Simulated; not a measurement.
# Br on Sc(0001): change of the work function, part 2 of 6

Wanted: Δφ(θ) for Br/Sc(0001), starting from the hcp site.

Plane-wave DFT, PBEsol, built-in PAW (the session's first sound run).

So far, work function, upper face (eV): step 2 (the clean slab) 3.62.

## Step 3: Adsorbate added, k-mesh 4×4×1, coverage 0.111 ML

System of this step: Br/Sc(0001). The cell holds 37 atoms: 36 Sc and 1 Br. Its edges and angles: a = 9.930 Å, b = 9.930 Å, c = 27.994 Å, α = 90.0°, β = 90.0°, γ = 60.0°. Vacuum lies along c.

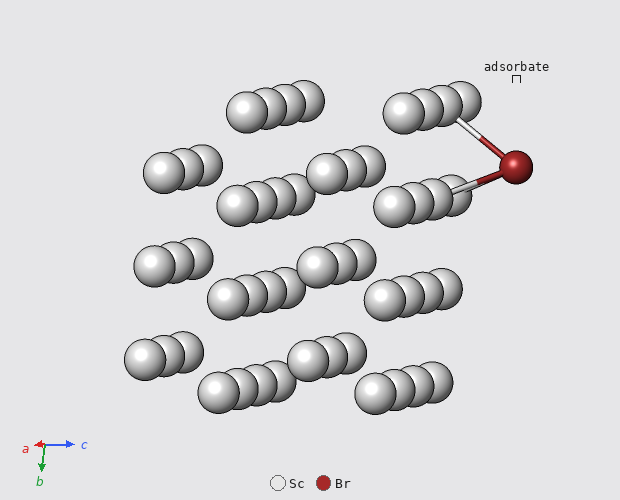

The cell of this step (scandium white, bromine red). Bonds to atoms that aren't drawn are left out. Some periodic images of atoms are drawn too.

The clean slab as it ended is repeated in the plane and the adsorbate is set on one face; the cell's size fixes the coverage, and the k-mesh shrinks with it to keep the sampling density about even. Adsorbate and upper layers relax, since the dipole depends on the height.

input.yaml

```yaml
crystal:
  lattice:
    - [9.93, 0.0, 0.0]
    - [4.965, 8.5996322595, 0.0]
    - [0.0, 0.0, 27.9939766283]
  atoms:
    - { symbol: Sc, position: [0.2222222222, 0.2222222222, 0.3214977322] }
    - { symbol: Sc, position: [0.0, 0.0, 0.4157347902] }
    - { symbol: Sc, position: [0.2222222222, 0.2222222222, 0.5065873967] }
    - { symbol: Sc, position: [0.0, 0.0, 0.5938179019] }
    - { symbol: Sc, position: [0.2222222222, 0.5555555556, 0.3214977322] }
    - { symbol: Sc, position: [0.0, 0.3333333333, 0.4157347902] }
    - { symbol: Sc, position: [0.2222222222, 0.5555555556, 0.5065873967] }
    - { symbol: Sc, position: [0.0, 0.3333333333, 0.5938179019] }
    - { symbol: Sc, position: [0.2222222222, 0.8888888889, 0.3214977322] }
    - { symbol: Sc, position: [0.0, 0.6666666667, 0.4157347902] }
    - { symbol: Sc, position: [0.2222222222, 0.8888888889, 0.5065873967] }
    - { symbol: Sc, position: [0.0, 0.6666666667, 0.5938179019] }
    - { symbol: Sc, position: [0.5555555556, 0.2222222222, 0.3214977322] }
    - { symbol: Sc, position: [0.3333333333, 0.0, 0.4157347902] }
    - { symbol: Sc, position: [0.5555555556, 0.2222222222, 0.5065873967] }
    - { symbol: Sc, position: [0.3333333333, 0.0, 0.5938179019] }
    - { symbol: Sc, position: [0.5555555556, 0.5555555556, 0.3214977322] }
    - { symbol: Sc, position: [0.3333333333, 0.3333333333, 0.4157347902] }
    - { symbol: Sc, position: [0.5555555556, 0.5555555556, 0.5065873967] }
    - { symbol: Sc, position: [0.3333333333, 0.3333333333, 0.5938179019] }
    - { symbol: Sc, position: [0.5555555556, 0.8888888889, 0.3214977322] }
    - { symbol: Sc, position: [0.3333333333, 0.6666666667, 0.4157347902] }
    - { symbol: Sc, position: [0.5555555556, 0.8888888889, 0.5065873967] }
    - { symbol: Sc, position: [0.3333333333, 0.6666666667, 0.5938179019] }
    - { symbol: Sc, position: [0.8888888889, 0.2222222222, 0.3214977322] }
    - { symbol: Sc, position: [0.6666666667, 0.0, 0.4157347902] }
    - { symbol: Sc, position: [0.8888888889, 0.2222222222, 0.5065873967] }
    - { symbol: Sc, position: [0.6666666667, 0.0, 0.5938179019] }
    - { symbol: Sc, position: [0.8888888889, 0.5555555556, 0.3214977322] }
    - { symbol: Sc, position: [0.6666666667, 0.3333333333, 0.4157347902] }
    - { symbol: Sc, position: [0.8888888889, 0.5555555556, 0.5065873967] }
    - { symbol: Sc, position: [0.6666666667, 0.3333333333, 0.5938179019] }
    - { symbol: Sc, position: [0.8888888889, 0.8888888889, 0.3214977322] }
    - { symbol: Sc, position: [0.6666666667, 0.6666666667, 0.4157347902] }
    - { symbol: Sc, position: [0.8888888889, 0.8888888889, 0.5065873967] }
    - { symbol: Sc, position: [0.6666666667, 0.6666666667, 0.5938179019] }
    - { symbol: Br, position: [0.2222222222, 0.2222222222, 0.6785022678] }
kpoints:
  mp_grid: { grid: [4, 4, 1] }
hamiltonian:
  xc: pbesol
scf:
  occupations: { method: fermi_dirac, width: 0.1 }
  convergence: { dr2_threshold: 1.0e-08 }
efield:
  axis: 3
  dipole_correction: true
  ramp_position: 0.97
  ramp_width: 0.06
relax:
  f_tol: 0.02
  max_steps: 60
  constraints:
    - { sites: [0, 1, 4, 5, 8, 9, 12, 13, 16, 17, 20, 21, 24, 25, 28, 29, 32, 33] }
output:
  bader: true
  write_potential: true
  write_density: true
  volumetric_format: npy
```

Started as:

```bash
$ dft run input.yaml --threads 8 --pin off --max-ram 12288MiB --backend cpu --events-out ev --progress --plain --runs-dir out
```

Numbers of over 12 decimals in the logs are rounded to 6 here.

What it wrote:

```text
[...]
Crystal: 37 atoms, lattice volume = 2390.527 Å³
Basis set: ecut = 420 eV, 46689 PW (Γ), exchange–correlation on 144×144×384 points (8 copies of the dense FFT grid, shifted against one another)
Bands: 242, of which v1, the nominal top of the filled ones, is band 202 counted from 1 (201 counted from 0)
Symmetry: 6 space group operations
[...]
k-points: 4 of 16 (time reversal used)
[...]
SCF iter   1: F=—  HF=-78735.490073 eV  |F-HF|=—  |Δ(HF+E_count)|=         —  Δρ=4.60e-3  dr2=7.35e0  ethr=1.77e-3  p=-0.044 e·Å  D=-3.31e-3 V/Å  ΔV_dip=0.09 eV  dr2_dipole=4.99e-1  V_vac-E_F(+/−)=3.72/3.63 eV  ⟨swp⟩=13.8  Hψ=5227  notcnv=0
[...]
SCF iter  10: F=-78735.245741 eV  HF=-78735.245741 eV  |F-HF|=1.66e-8  |Δ(HF+E_count)|=   1.56e-7  Δρ=4.02e-7  dr2=9.54e-9  ethr=2.48e-12  p=-0.042 e·Å  D=-3.18e-3 V/Å  ΔV_dip=0.09 eV  dr2_dipole=2.88e-9  V_vac-E_F(+/−)=3.79/3.70 eV  ⟨swp⟩=15.0  Hψ=10430  notcnv=0
SCF 1 converged in 10 iterations: F = -78735.245741 eV  dr2 = 9.54e-9
[...]
relax step   1: F+E_penalty+E_count = -78735.24574143 eV  Δ(F+E_penalty+E_count) = +0.000e0 eV  max|allowed force component| = 1.193e0 eV/Å  Δτ_max = 0.0000 Å  (10 SCF iters, accepted)
[...]
SCF iter   1: F=—  HF=-78735.576261 eV  |F-HF|=—  |Δ(HF+E_count)|=         —  Δρ=2.66e-3  dr2=1.60e0  ethr=3.34e-4  p=-0.042 e·Å  D=-3.18e-3 V/Å  ΔV_dip=0.09 eV  dr2_dipole=1.66e-1  V_vac-E_F(+/−)=3.79/3.70 eV  ⟨swp⟩=1.2  Hψ=2789  notcnv=0
[...]
eigensolver tolerance schedule calibrated: the retry pair's looser diagonalisation under-reported the residual by θ = 0.16 (0.16/decade); ethr = c·dr2/N_el runs at the constant in force after the calibration composes with the one it found (an armed cap, an earlier calibration), c = 3.8e-2
[...]
SCF iter   2: F=—  HF=-78735.501837 eV  |F-HF|=—  |Δ(HF+E_count)|=   7.44e-2  Δρ=1.14e-3  dr2=7.88e-2  ethr=1.52e-4  p=0.017 e·Å  D=1.31e-3 V/Å  ΔV_dip=-0.04 eV  dr2_dipole=8.89e-3  V_vac-E_F(+/−)=3.66/3.70 eV  ⟨swp⟩=2.0  Hψ=1223  notcnv=0
[...]
SCF iter  10: F=-78735.493865 eV  HF=-78735.493865 eV  |F-HF|=3.86e-9  |Δ(HF+E_count)|=   4.77e-8  Δρ=3.16e-7  dr2=8.86e-9  ethr=1.00e-12  p=0.026 e·Å  D=1.94e-3 V/Å  ΔV_dip=-0.05 eV  dr2_dipole=1.95e-10  V_vac-E_F(+/−)=3.65/3.70 eV  ⟨swp⟩=12.5  Hψ=8215  notcnv=0
SCF 2 converged in 10 iterations: F = -78735.493865 eV  dr2 = 8.86e-9
relax step   2: F+E_penalty+E_count = -78735.49386528 eV  Δ(F+E_penalty+E_count) = -2.481e-1 eV  max|allowed force component| = 4.974e-1 eV/Å  Δτ_max = 0.1728 Å  (10 SCF iters, accepted)
SCF iter   1: F=—  HF=-78735.543947 eV  |F-HF|=—  |Δ(HF+E_count)|=         —  Δρ=1.81e-3  dr2=4.79e-1  ethr=3.10e-3  p=0.026 e·Å  D=1.94e-3 V/Å  ΔV_dip=-0.05 eV  dr2_dipole=5.84e-2  V_vac-E_F(+/−)=3.65/3.70 eV  ⟨swp⟩=3.0  Hψ=1609  notcnv=0
[...]
SCF iter  10: F=-78735.505524 eV  HF=-78735.505524 eV  |F-HF|=1.08e-8  |Δ(HF+E_count)|=   3.42e-8  Δρ=3.16e-7  dr2=6.00e-9  ethr=2.48e-12  p=0.071 e·Å  D=5.35e-3 V/Å  ΔV_dip=-0.15 eV  dr2_dipole=4.58e-10  V_vac-E_F(+/−)=3.55/3.70 eV  ⟨swp⟩=11.8  Hψ=7556  notcnv=0
SCF 3 converged in 10 iterations: F = -78735.505524 eV  dr2 = 6.00e-9
relax step   3: F+E_penalty+E_count = -78735.50552403 eV  Δ(F+E_penalty+E_count) = -1.166e-2 eV  max|allowed force component| = 4.843e-1 eV/Å  Δτ_max = 0.1896 Å  (10 SCF iters, accepted)
SCF iter   1: F=—  HF=-78735.535221 eV  |F-HF|=—  |Δ(HF+E_count)|=         —  Δρ=9.67e-4  dr2=1.26e-1  ethr=2.37e-4  p=0.071 e·Å  D=5.35e-3 V/Å  ΔV_dip=-0.15 eV  dr2_dipole=7.69e-4  V_vac-E_F(+/−)=3.55/3.70 eV  ⟨swp⟩=2.5  Hψ=1547  notcnv=0
[...]
SCF iter   9: F=-78735.526576 eV  HF=-78735.526576 eV  |F-HF|=1.54e-9  |Δ(HF+E_count)|=   4.86e-8  Δρ=3.77e-7  dr2=8.85e-9  ethr=2.48e-12  p=0.052 e·Å  D=3.94e-3 V/Å  ΔV_dip=-0.11 eV  dr2_dipole=1.36e-10  V_vac-E_F(+/−)=3.59/3.70 eV  ⟨swp⟩=9.5  Hψ=7699  notcnv=0
SCF 4 converged in 9 iterations: F = -78735.526576 eV  dr2 = 8.85e-9
relax step   4: F+E_penalty+E_count = -78735.52657559 eV  Δ(F+E_penalty+E_count) = -2.105e-2 eV  max|allowed force component| = 1.807e-2 eV/Å  Δτ_max = 0.0857 Å  (9 SCF iters, accepted)
NSCF: frozen V_eff on 4 k-points
[...]
SCF converged after 9 iterations
Free energy (F): -78735.526576 eV
[...]
Internal energy: -78732.751916 eV  (E = F + TS)
E sigma→0 (E₀):  -78734.139246 eV
Entropy (-TS):   -2.774659 eV (-74.991 meV/atom)
Fermi energy:    1.360848 eV
Dipole field:    D = 0.003936 V/Å  (p = 0.052003 e·Å, saw-weighted, corrected)
Work function:   Φ+ = 3.5893 eV   Φ− = 3.6995 eV
[...]
--- Forces (eV/Å), atoms counted from 1 ---
  atom   1  Sc     0.00000000    -0.00000000     0.37442203
  atom   2  Sc     0.02224539     0.01284338    -0.36187483
  atom   3  Sc    -0.00000000    -0.00000000     0.01046796
  atom   4  Sc    -0.00045054    -0.00026012    -0.00078072
  atom   5  Sc    -0.00047919    -0.00074792     0.36935472
  atom   6  Sc    -0.00141310     0.00081585    -0.38221294
  atom   7  Sc     0.00157806    -0.00242275     0.00175864
  atom   8  Sc     0.00934225    -0.00539375     0.00139589
  atom   9  Sc     0.00040812     0.00078895     0.36935472
  atom  10  Sc    -0.00000000    -0.02568676    -0.36187483
  atom  11  Sc     0.00288719    -0.00015527     0.00175864
  atom  12  Sc     0.00000000     0.00052023    -0.00078072
  atom  13  Sc    -0.00088731    -0.00004103     0.36935472
  atom  14  Sc    -0.00000000    -0.00163170    -0.38221294
  atom  15  Sc    -0.00130913     0.00257801     0.00175864
  atom  16  Sc     0.00000000     0.01078750     0.00139589
  atom  17  Sc     0.00000000    -0.00000000     0.36637497
  atom  18  Sc     0.00141310     0.00081585    -0.38221294
  atom  19  Sc    -0.00000000    -0.00000000    -0.00245952
  atom  20  Sc    -0.00934225    -0.00539375     0.00139589
  atom  21  Sc    -0.00040812     0.00078895     0.36935472
  atom  22  Sc    -0.00703437     0.00406129    -0.36538249
  atom  23  Sc    -0.00288719    -0.00015527     0.00175864
  atom  24  Sc     0.00113367    -0.00065453     0.00052930
  atom  25  Sc     0.00088731    -0.00004103     0.36935472
  atom  26  Sc    -0.02224539     0.01284338    -0.36187483
  atom  27  Sc     0.00130913     0.00257801     0.00175864
  atom  28  Sc     0.00045054    -0.00026012    -0.00078072
  atom  29  Sc     0.00047919    -0.00074792     0.36935472
  atom  30  Sc    -0.00000000    -0.00812259    -0.36538249
  atom  31  Sc    -0.00157806    -0.00242275     0.00175864
  atom  32  Sc     0.00000000     0.00130905     0.00052930
  atom  33  Sc     0.00000000    -0.00000000     0.36724408
  atom  34  Sc     0.00703437     0.00406129    -0.36538249
  atom  35  Sc    -0.00000000    -0.00000000     0.00031678
  atom  36  Sc    -0.00113367    -0.00065453     0.00052930
  atom  37  Br    -0.00000000    -0.00000000    -0.01807183
  max |Σ_I F_I| component: 2.77e-6 eV/Å
--- Band table (eV) ---
  k-point 0: bands = [... 198 lower, 1.2868, 1.3092, 1.3092, 1.3204, 1.4035, 1.4173, 1.4176, 1.4176, ... 36 higher]
  k-point 1: bands = [... 198 lower, 1.3002, 1.3180, 1.3256, 1.3355, 1.3849, 1.3888, 1.4098, 1.4609, ... 36 higher]
  k-point 2: bands = [... 198 lower, 1.3154, 1.3190, 1.3223, 1.3307, 1.3441, 1.4132, 1.4201, 1.5161, ... 36 higher]
  k-point 3: bands = [... 198 lower, 1.2874, 1.3266, 1.3277, 1.3472, 1.3510, 1.3592, 1.4239, 1.4325, ... 36 higher]
--- Relaxed structure (4 steps of the walk, 4 accepted, 0 SCFs on fresh bases) ---
  F+E_penalty+E_count = -78735.52657559 eV   max|allowed force component| = 1.807e-2 eV/Å
  atoms:
    - { symbol: Sc, position: [0.222222, 0.222222, 0.3214977322] }
    - { symbol: Sc, position: [-1.111112578321126e-11, -1.1111125783211258e-11, 0.4157347902] }
    - { symbol: Sc, position: [0.222222, 0.222222, 0.507099] }
    - { symbol: Sc, position: [-0.00263277, -0.00263277, 0.593100] }
    - { symbol: Sc, position: [0.222222, 0.555556, 0.3214977322] }
    - { symbol: Sc, position: [2.2222196305321518e-11, 0.333333, 0.4157347902] }
    - { symbol: Sc, position: [0.222952, 0.555192, 0.507189] }
    - { symbol: Sc, position: [0.00364122, 0.331513, 0.595991] }
    - { symbol: Sc, position: [0.222222, 0.888889, 0.3214977322] }
    - { symbol: Sc, position: [-1.1111056519297335e-11, 0.666667, 0.4157347902] }
    - { symbol: Sc, position: [0.222952, 0.888523, 0.507189] }
    - { symbol: Sc, position: [-0.00263277, 0.671932, 0.593100] }
    - { symbol: Sc, position: [0.555556, 0.222222, 0.3214977322] }
    - { symbol: Sc, position: [0.333333, 2.2222210308134437e-11, 0.4157347902] }
    - { symbol: Sc, position: [0.555192, 0.222952, 0.507189] }
    - { symbol: Sc, position: [0.331513, 0.00364122, 0.595991] }
    - { symbol: Sc, position: [0.555556, 0.555556, 0.3214977322] }
    - { symbol: Sc, position: [0.333333, 0.333333, 0.4157347902] }
    - { symbol: Sc, position: [0.555556, 0.555556, 0.506789] }
    - { symbol: Sc, position: [0.331513, 0.331513, 0.595991] }
    - { symbol: Sc, position: [0.555556, 0.888889, 0.3214977322] }
    - { symbol: Sc, position: [0.333333, 0.666667, 0.4157347902] }
    - { symbol: Sc, position: [0.555192, 0.888523, 0.507189] }
    - { symbol: Sc, position: [0.335195, 0.665736, 0.594223] }
    - { symbol: Sc, position: [0.888889, 0.222222, 0.3214977322] }
    - { symbol: Sc, position: [0.666667, -1.1111125783211258e-11, 0.4157347902] }
    - { symbol: Sc, position: [0.888523, 0.222952, 0.507189] }
    - { symbol: Sc, position: [0.671932, -0.00263277, 0.593100] }
    - { symbol: Sc, position: [0.888889, 0.555556, 0.3214977322] }
    - { symbol: Sc, position: [0.666667, 0.333333, 0.4157347902] }
    - { symbol: Sc, position: [0.888523, 0.555192, 0.507189] }
    - { symbol: Sc, position: [0.665736, 0.335195, 0.594223] }
    - { symbol: Sc, position: [0.888889, 0.888889, 0.3214977322] }
    - { symbol: Sc, position: [0.666667, 0.666667, 0.4157347902] }
    - { symbol: Sc, position: [0.888889, 0.888889, 0.505898] }
    - { symbol: Sc, position: [0.665736, 0.665736, 0.594223] }
    - { symbol: Br, position: [0.222222, 0.222222, 0.668614] }
--- Bader charges: 37 sites ---
  site symbol  charge [e]  shift [e] shared [e]
     0     Sc     -0.0879     0.0000    -0.1208
     1     Sc      0.2240     0.0000     0.0932
     2     Sc      0.2689     0.0000     0.0929
     3     Sc     -0.0178     0.0000    -0.0528
     4     Sc     -0.0928     0.0000    -0.1246
     5     Sc      0.2108     0.0000     0.0936
     6     Sc      0.3611     0.0000     0.1690
     7     Sc      0.0431     0.0000     0.0227
     8     Sc     -0.0928     0.0000    -0.1246
     9     Sc      0.2240     0.0000     0.0932
    10     Sc      0.3611     0.0000     0.1690
    11     Sc     -0.0178     0.0000    -0.0528
    12     Sc     -0.0928     0.0000    -0.1246
    13     Sc      0.2108     0.0000     0.0936
    14     Sc      0.3611     0.0000     0.1690
    15     Sc      0.0431     0.0000     0.0227
    16     Sc     -0.0908     0.0000    -0.1234
    17     Sc      0.2108     0.0000     0.0936
    18     Sc      0.3613     0.0000     0.1432
    19     Sc      0.0431     0.0000     0.0227
    20     Sc     -0.0928     0.0000    -0.1245
    21     Sc      0.2241     0.0000     0.0958
    22     Sc      0.3611     0.0000     0.1690
    23     Sc     -0.0347     0.0000    -0.0719
    24     Sc     -0.0928     0.0000    -0.1245
    25     Sc      0.2240     0.0000     0.0932
    26     Sc      0.3611     0.0000     0.1690
    27     Sc     -0.0178     0.0000    -0.0529
    28     Sc     -0.0928     0.0000    -0.1246
    29     Sc      0.2241     0.0000     0.0958
    30     Sc      0.3611     0.0000     0.1690
    31     Sc     -0.0347     0.0000    -0.0719
    32     Sc     -0.0940     0.0000    -0.1274
    33     Sc      0.2241     0.0000     0.0958
    34     Sc      0.3804     0.0000     0.1473
    35     Sc     -0.0347     0.0000    -0.0719
    36     Br     -0.8201     0.0000    -0.8201
  maxima off the nuclei: 20, with 3.4767 electrons
  on the straight line to a nucleus their density falls by 8.2e-4 to 4.9e-3 of itself; PAW files or a low cutoff
  can make one that falls by little (a run on other files and one at a higher cutoff tell): if they did, read the shared
  charge, to which what the maxima have on the atom's side is counted
  estimated error of the sums over rays = 8.6e-4 e
```

Elapsed: 3.4 min, on 8 threads of Arm Neoverse V2, shared host; peak memory 9.3 GiB; 26 min of CPU time.

This run has no spin polarisation although its electron count is odd.

Relaxation path:

| step | energy less that of the first step (eV) | largest force component (eV/Å) |
| --- | --- | --- |
| 1 | 0.0000 | 1.1928 |
| 2 | -0.2481 | 0.4974 |
| 3 | -0.2598 | 0.4843 |
| 4 | -0.2808 | 0.0181 |

Forces are held to the 6 operations that the run works with; a distortion that breaks them can't arise in this run.

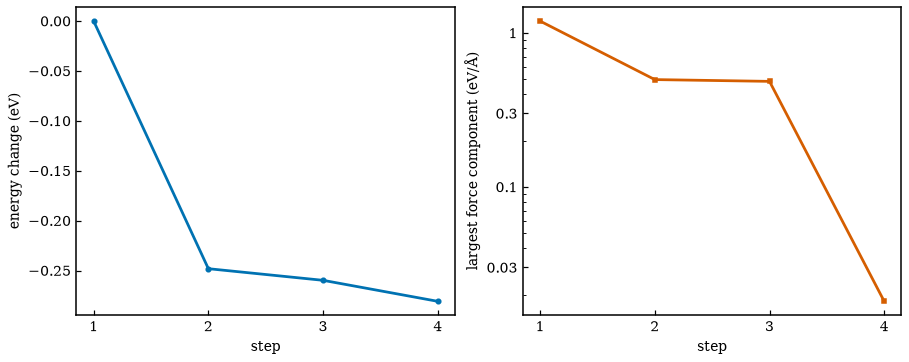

Energy and largest force along the relaxation.

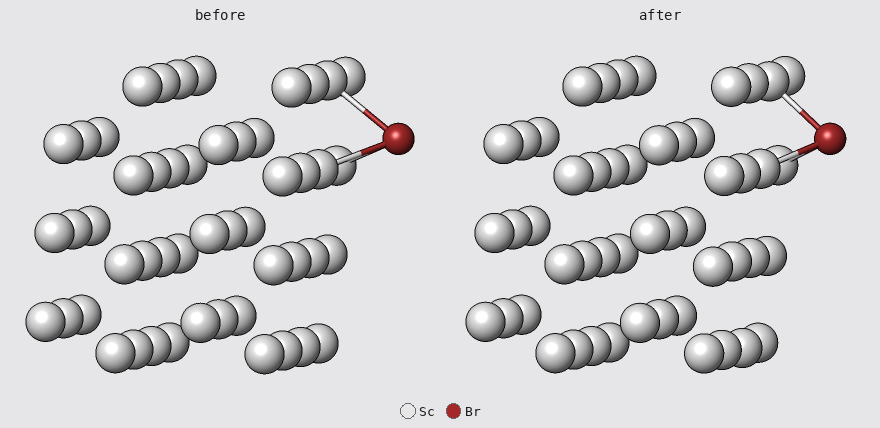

The structure before and after the relaxation, drawn at the same scale. Bonds to atoms that aren't drawn are left out.

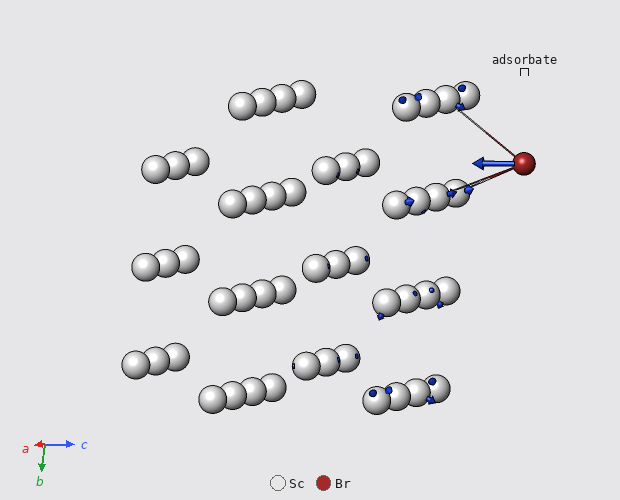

Displacements in the relaxation, exaggerated; the longest in the cell stands for 0.28 Å. Bonds to atoms that aren't drawn are left out. Some periodic images of atoms are drawn too.

The atoms that moved most (Å):

| atom | dx | dy | dz | length |
| --- | --- | --- | --- | --- |
| Br37 | 0.000 | 0.000 | -0.277 | 0.277 |
| Sc20 | -0.027 | -0.016 | 0.061 | 0.068 |
| Sc16 | 0.000 | 0.031 | 0.061 | 0.068 |
| Sc8 | 0.027 | -0.016 | 0.061 | 0.068 |
| Sc4 | -0.039 | -0.023 | -0.020 | 0.050 |
| Sc28 | 0.039 | -0.023 | -0.020 | 0.050 |
| Sc12 | 0.000 | 0.045 | -0.020 | 0.050 |
| Sc24 | 0.014 | -0.008 | 0.011 | 0.020 |

The relaxed structure:

```
Sc Br
1.0
     9.93000    0.00000    0.00000
     4.96500    8.59963    0.00000
     0.00000    0.00000   27.99398
Sc Br
36 1
Direct
  0.22222 0.22222 0.32150
  0.00000 0.00000 0.41573
  0.22222 0.22222 0.50710
  0.99737 0.99737 0.59310
  0.22222 0.55556 0.32150
  0.00000 0.33333 0.41573
  0.22295 0.55519 0.50719
  0.00364 0.33151 0.59599
  0.22222 0.88889 0.32150
  0.00000 0.66667 0.41573
  0.22295 0.88852 0.50719
  0.99737 0.67193 0.59310
  0.55556 0.22222 0.32150
  0.33333 0.00000 0.41573
  0.55519 0.22295 0.50719
  0.33151 0.00364 0.59599
  0.55556 0.55556 0.32150
  0.33333 0.33333 0.41573
  0.55556 0.55556 0.50679
  0.33151 0.33151 0.59599
  0.55556 0.88889 0.32150
  0.33333 0.66667 0.41573
  0.55519 0.88852 0.50719
  0.33519 0.66574 0.59422
  0.88889 0.22222 0.32150
  0.66667 0.00000 0.41573
  0.88852 0.22295 0.50719
  0.67193 0.99737 0.59310
  0.88889 0.55556 0.32150
  0.66667 0.33333 0.41573
  0.88852 0.55519 0.50719
  0.66574 0.33519 0.59422
  0.88889 0.88889 0.32150
  0.66667 0.66667 0.41573
  0.88889 0.88889 0.50590
  0.66574 0.66574 0.59422
  0.22222 0.22222 0.66861
```

Numbers from this step:

| Property | Result |
| --- | --- |
| energy at zero smearing | -78734.1392 eV |
| work function, upper face | 3.589 eV |
| work function, lower face | 3.699 eV |
| dipole along the normal | 0.05200 e·Å |
| step between the vacuum levels | -0.1102 eV |

Running mean over 2.638 Å of the planar mean; the ramp of the sawtooth is left out. The electron's electrostatic potential energy less the Fermi level by z:

| z (Å) | electron's electrostatic potential energy less the Fermi level (eV) |
| --- | --- |
| 4 | 3.70 |
| 5 | 3.67 |
| 6 | 3.44 |
| 7 | 1.96 |
| 8 | -3.43 |
| 9 | -5.50 |
| 10 | -5.19 |
| 11 | -5.08 |
| 12 | -5.25 |
| 13 | -5.59 |
| 14 | -5.15 |
| 15 | -5.80 |
| 16 | -5.83 |
| 17 | -5.51 |
| 18 | -2.18 |
| 19 | 1.78 |
| 20 | 2.95 |
| 21 | 3.54 |
| 22 | 3.59 |
| 23 | 3.59 |
| 24 | 3.59 |

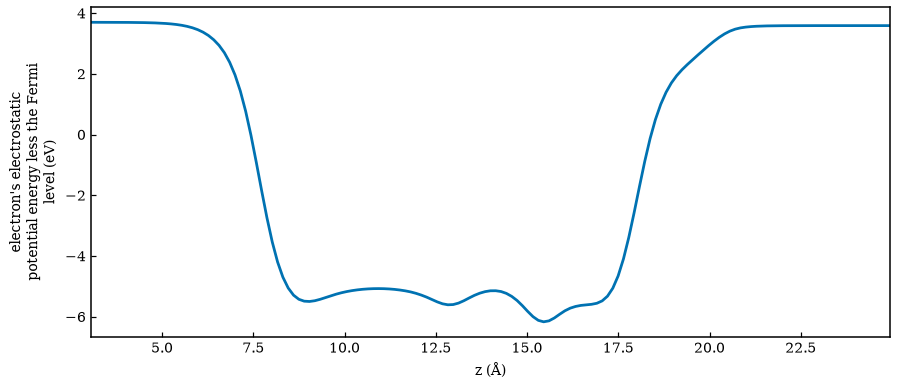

Electron's electrostatic potential energy less the Fermi level, plotted against z.

The relaxation took 4 steps and lowered the energy by 0.28 eV; the largest force on the free atoms ends at 0.018 eV/Å.

The covered face has 3.59 eV, -0.03 eV against the clean one; the bare back face has moved by -0.00 eV, a measure of how thin the slab is.

(Part 2 of 6 ends here.)

[Logs are printed without paths, hosts, clocks, repeated set-up lines and the standing remarks that a program may print on its own settings, such as how far it seeks lower states.]

[Hosts, paths, dates, database ids (printed as entryN), source tags and the programs' standing remarks are cut or masked in the printed files.]

[Maps of the electrostatic potential energy from the program leave out the sawtooth potential of an applied field or a dipole correction, so their vacuum need not be flat; planar profiles and work functions include it.]
